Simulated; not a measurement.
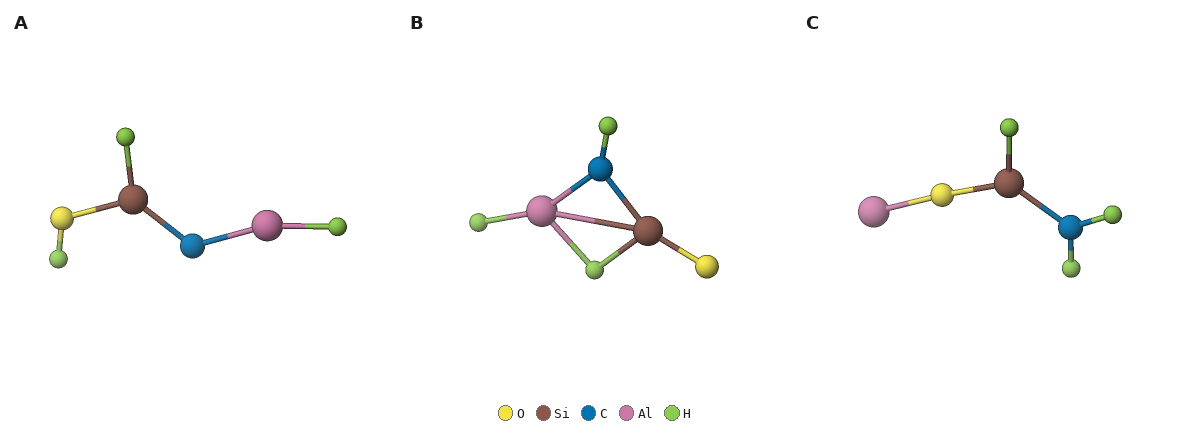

3 stationary structures of one formula. Geometries: PBE-D4/def2-SVP. Electronic energies: PBE-D4/def2-SVP, without zero-point energy. No frequency run is at hand to confirm each as a minimum. Each is one conformer, not always the lowest.

> Which structure is the most stable?

C is lowest (Cs); B lies 43.1 kcal/mol above it (Cs), A lies 64.9 kcal/mol above it.

Cost: 3 timed runs behind this (inputs of 7 atoms) took 9.5 to 79 s of wall time each, on 2 threads of Arm Neoverse V1. The hosts were shared with other jobs. The program was a development build.
